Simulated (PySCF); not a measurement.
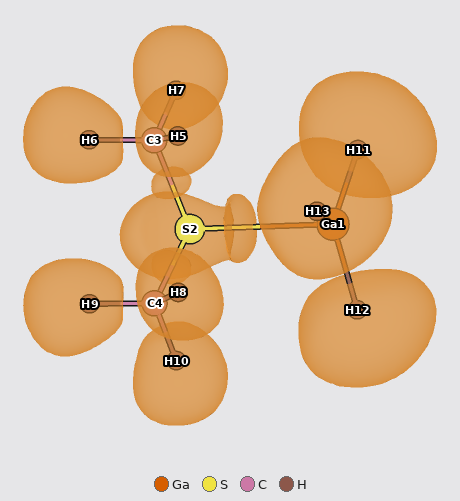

The picture shows: C$_{2}$H$_{9}$GaS (Ga(SMe2)H3). Isosurface of the electron localisation function at 0.85 (orange), seen at a tilt. Only the valence region is drawn (cores and ρ < 0.01 e/Å³ removed).

Geometry: PBE0-D3(BJ)/def2-SVP.

Theory: PySCF 2.14.0, PBE0/def2-SVPD, SCF density, gas phase.

```yaml
atoms:
  - { symbol: Ga, position_ang: [0.4949, 0.7300, -1.8665] }
  - { symbol: S, position_ang: [0.4146, 0.6171, 0.6351] }
  - { symbol: C, position_ang: [0.9486, -1.0846, 0.8996] }
  - { symbol: C, position_ang: [-1.3628, 0.4540, 0.8923] }
  - { symbol: H, position_ang: [0.4339, -1.7592, 0.2006] }
  - { symbol: H, position_ang: [0.7621, -1.3793, 1.9418] }
  - { symbol: H, position_ang: [2.0284, -1.1126, 0.7008] }
  - { symbol: H, position_ang: [-1.7839, -0.2806, 0.1912] }
  - { symbol: H, position_ang: [-1.5670, 0.1660, 1.9330] }
  - { symbol: H, position_ang: [-1.8044, 1.4397, 0.6938] }
  - { symbol: H, position_ang: [2.0588, 0.6290, -2.0495] }
  - { symbol: H, position_ang: [-0.2338, 2.1177, -2.0524] }
  - { symbol: H, position_ang: [-0.3588, -0.5894, -2.0976] }
```

Where are the electrons localised?

The ELF exceeds this value in two regions between bonded C–S atoms (shared pairs), nine regions around hydrogen nuclei and one region wrapped around S (its valence shell).

Values along some short contacts:
C–S (1.80 Å): the ELF peaks at about 0.95 between the atoms: a covalent bond. Ga–S (2.51 Å): the ELF peaks at about 0.95 in the valence shell of S, 0.9 Å from its nucleus, and is about 0.60 at the midpoint.

Cost: the TDDFT PBE0/def2-SVPD run behind this (13 atoms in its input) needed 77 s (wall time) on one thread of Intel Xeon at 2.5 GHz, with a peak memory of 0.81 GiB. The host was shared, so the time is rough.
